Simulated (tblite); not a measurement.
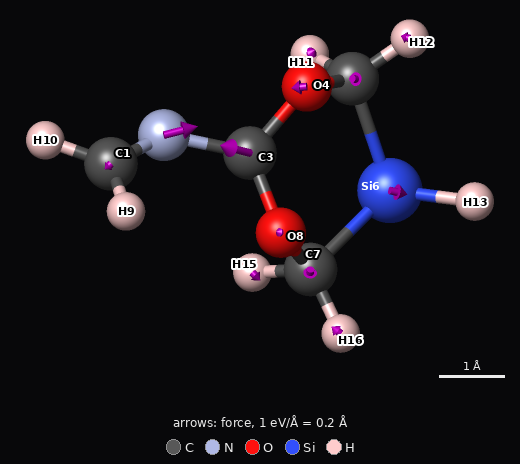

Starting geometry of C₄H₈NO₂Si (multiplicity 2) with the computed forces as purple arrows. The picture is a ball-and-stick view, seen at a tilt.

Level of theory: tblite 0.8.0, GFN2-xTB geometry optimisation, gas phase. 

What follows when this structure is relaxed?

Answer. It isn't relaxed: the largest force vector, on a C atom, is 3.41 eV/Å. The final displacements have little in common with the starting forces (cosine between the two patterns 0.15). The largest moves after the best rigid fit, 1.36 Å, are those of H atoms. Largest moves by element: H 1.36 Å, O 0.92 Å, N 0.60 Å, Si 0.33 Å, C 0.31 Å. Some distances before and after: C–Si 2.753 → 3.098 Å, C–N 1.381 → 1.297 Å, C–N 1.269 → 1.309 Å, C–Si 1.879 → 1.913 Å. Bond angles that change, for instance: C–O–C 106.3° → 117.5°, C–Si–C 108.2° → 97.1°, C–Si–H 106.4° → 112.7°. Among other motions, torsion angles change about C–N by about 35°. Over 236 geometry steps the energy falls by 1.085 eV.

Cost: the GFN2-xTB geometry optimisation behind this (16 atoms in its input) took 1.2 s of wall time on one thread of AMD EPYC 9R45, with a peak memory of 0.18 GiB. The host was shared with other jobs.
